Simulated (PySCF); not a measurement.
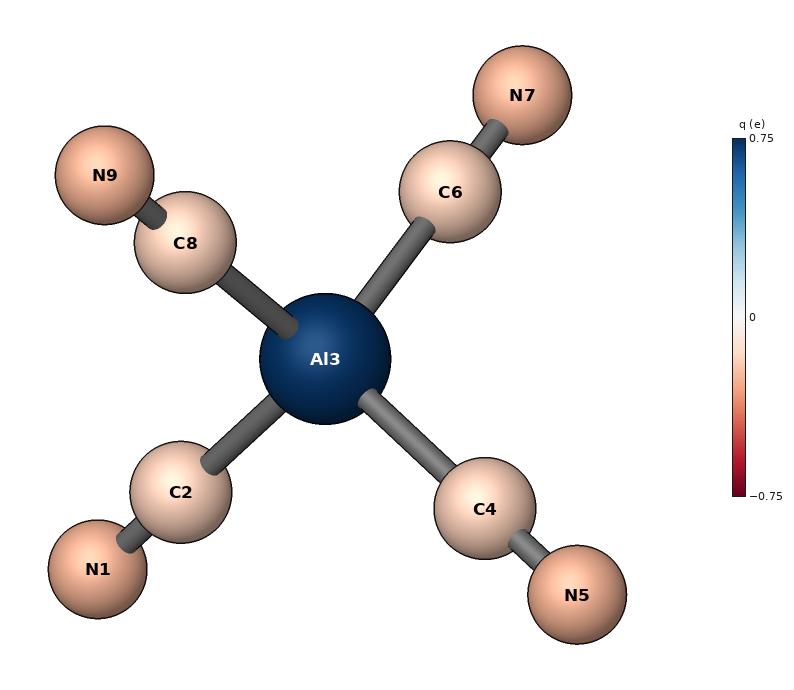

Atoms are coloured by their IAO charges. The species has charge −1 and is a spin singlet. Computed geometry: GFN2-xTB optimisation. No frequency run is at hand to confirm it as a minimum. Level of theory: PBE0/pcSseg-1, gas phase (PySCF 2.14.0).

List the IAO charges.

```tsv
atom	value (e)
N1	−0.26
C2	−0.18
Al3	0.74
C4	−0.18
N5	−0.26
C6	−0.18
N7	−0.26
C8	−0.18
N9	−0.26
```

The geometry is semi-empirical. Around Al such bond lengths and angles can be off by a tenth of an ångström or more and by several degrees, and values that hang on the shape move with them.

Run time: the PBE0/pcSseg-1 NMR shielding run behind this (9 atoms in its input) took 13 s of wall time on one thread (processor not recorded).
